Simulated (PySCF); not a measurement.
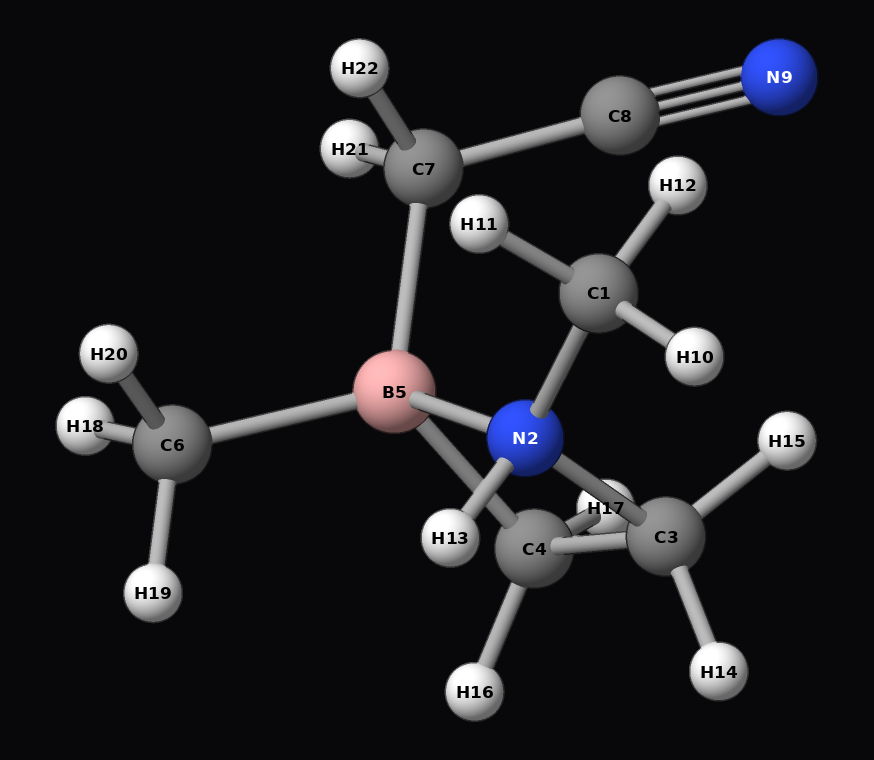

The questions are on isotropic NMR shieldings of the C atoms. Computed geometry: GFN2-xTB optimisation. No frequency run is at hand to confirm it as a minimum. Properties computed with GIAO PBE0/pcSseg-1 NMR shielding, non-relativistic, gas phase (PySCF 2.14.0).

List the isotropic NMR shieldings of the C atoms.

```json
{"atom": "C1", "σ (ppm)": "152.7"}
{"atom": "C3", "σ (ppm)": "134.9"}
{"atom": "C4", "σ (ppm)": "174.3"}
{"atom": "C6", "σ (ppm)": "175.8"}
{"atom": "C7", "σ (ppm)": "179.9"}
{"atom": "C8", "σ (ppm)": "54.8"}
```

The geometry is semi-empirical. Around B such bond lengths and angles can be off by a tenth of an ångström or more and by several degrees, and values that hang on the shape move with them.

Timing: the PBE0/pcSseg-1 NMR shielding run behind this (22 atoms in its input) needed 37 s of wall time on one thread of Intel Xeon 6975P-C, with a peak memory of 1.1 GiB. The host was shared, so the time is rough.
